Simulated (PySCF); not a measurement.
Geometry relaxation, with input and output: AlH$_{3}$Cl (charge −1)

System: AlH$_{3}$Cl, charge −1.
Method: PBE0-D3(BJ)/ma-def2-SVP geometry optimisation, gas phase (PySCF 2.14.0).

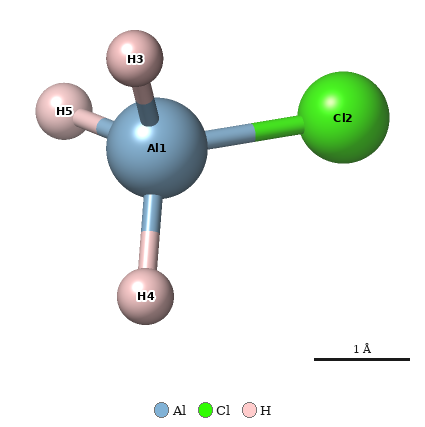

*The starting structure (ball-and-stick view, seen at a tilt; atoms are numbered from 1 in the order of the input). Sticks mark near contacts.*

Bond lengths as drawn: Al–Cl 2.10 Å and Al–H 1.61 Å.

### Key numbers

| quantity | value |
| --- | --- |
| outcome | converged |
| total energy | −704.057869 hartree |
| point group | C3v |
| hardware | 1 CPU thread, shared host |
| wall time | 2.9 s |
| peak memory | 0.29 GiB |

### The input
```
{"job": {"xc": "PBE0", "basis": "ma-def2-SVP", "d3": "d3bj", "grid": 1, "kind": "geom"}, "charge": -1, "multiplicity": 1}
Al    -0.130783     0.011640    -0.009529
Cl     1.959231    -0.141746     0.037248
H     -0.486847     1.526450    -0.414599
H     -0.667447    -0.353943     1.462314
H     -0.656910    -1.036697    -1.109804
```

The first line tells a small driver script what to run in PySCF; the rest is the geometry in Å.

Launched with:
```bash
OMP_NUM_THREADS=1 python <driver script> task.json out
```

### Log
```
step   0  E = -704.05113453  max force = 0.043655
step   1  E = -704.05776238  max force = 0.002977
step   2  E = -704.05786028  max force = 0.001094
step   3  E = -704.05786926  max force = 0.000215
optimisation converged
```

### Trajectory as extended XYZ (Å, eV, eV/Å), 4 frames, from step=0 to step=3
```
5
Properties=species:S:1:pos:R:3:forces:R:3 step=0 energy=-19158.20720
Al   -0.1308    0.0116   -0.0095   -1.7085   0.1170  -0.0379
Cl    1.9592   -0.1417    0.0372    2.2449  -0.1635   0.0559
H    -0.4869    1.5265   -0.4146   -0.1558   0.3303  -0.0869
H    -0.6674   -0.3539    1.4623   -0.1888  -0.0681   0.3048
H    -0.6569   -1.0367   -1.1098   -0.1917  -0.2157  -0.2359
5
Properties=species:S:1:pos:R:3:forces:R:3 step=1 energy=-19158.38755
Al   -0.1648    0.0182   -0.0134   -0.0077   0.0017  -0.0045
Cl    2.1139   -0.1482    0.0410   -0.1531   0.0113  -0.0003
H    -0.5318    1.5625   -0.4256    0.0470  -0.0912   0.0244
H    -0.7156   -0.3533    1.4855    0.0567   0.0190  -0.0840
H    -0.7041   -1.0489   -1.1355    0.0570   0.0592   0.0643
5
Properties=species:S:1:pos:R:3:forces:R:3 step=2 energy=-19158.39022
Al   -0.1697    0.0184   -0.0137    0.0563  -0.0044  -0.0009
Cl    2.0999   -0.1472    0.0436   -0.0536   0.0040   0.0019
H    -0.5256    1.5547   -0.4238    0.0007   0.0187  -0.0050
H    -0.7106   -0.3526    1.4778   -0.0021  -0.0050   0.0180
H    -0.6958   -1.0443   -1.1314   -0.0013  -0.0133  -0.0139
5
Properties=species:S:1:pos:R:3:forces:R:3 step=3 energy=-19158.39046
Al   -0.1691    0.0181   -0.0139    0.0110  -0.0009  -0.0020
Cl    2.0947   -0.1469    0.0468   -0.0051   0.0004   0.0032
H    -0.5232    1.5567   -0.4244   -0.0019   0.0000  -0.0001
H    -0.7113   -0.3541    1.4787   -0.0024   0.0001  -0.0008
H    -0.6925   -1.0456   -1.1343   -0.0017   0.0004  -0.0003
```

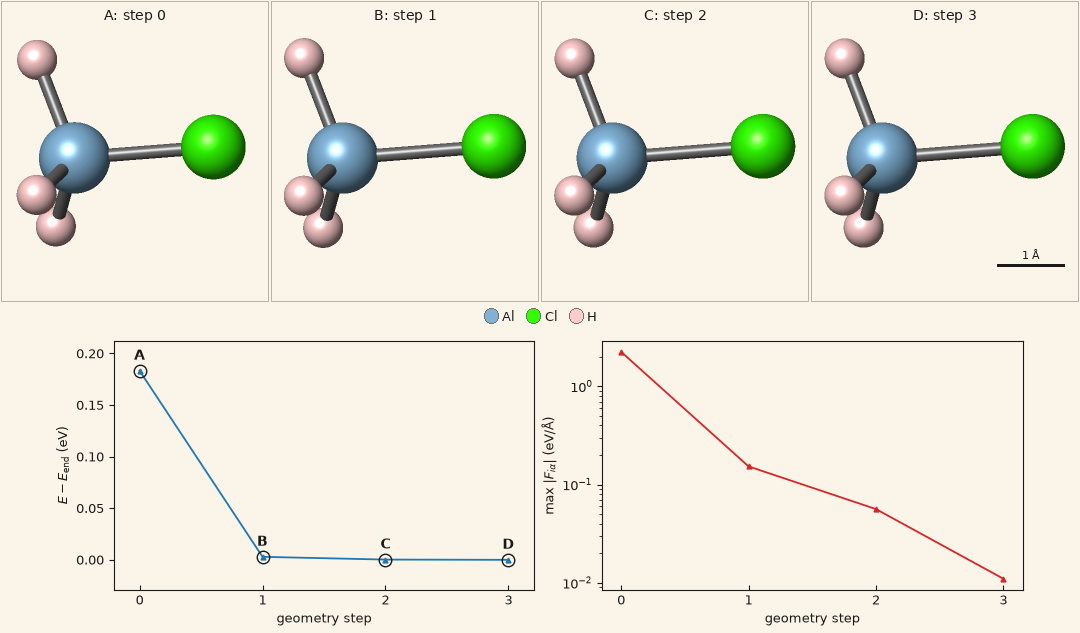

*Frames of the relaxation (ball-and-stick view, seen at a tilt) above the curves, on which the letters mark them (steps are counted from 0).*

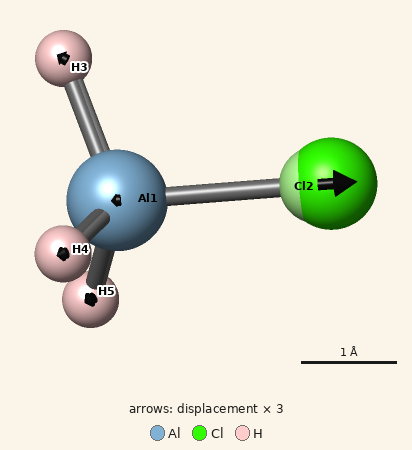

*Start (faint) and end (solid) with the displacements as black arrows, magnified 3 times (ball-and-stick view, seen at a tilt). The two geometries are laid on each other by the best rigid fit.*

The atom that moves furthest after the best rigid fit is Cl2 (0.14 Å). Largest moves by element: Cl 0.14 Å, H 0.04 Å, Al 0.03 Å. Among the contacts that change: Al1–Cl2 2.096 → 2.271 Å, Al1–H3 1.608 → 1.631 Å. Over 3 geometry steps the energy falls by 0.183 eV. The largest force component goes from 2.2 to 0.011 eV/Å. (Atoms are counted from 1 in the order of the input.)

Hardware: one thread of AMD EPYC 7B13. The machine was shared with other jobs.
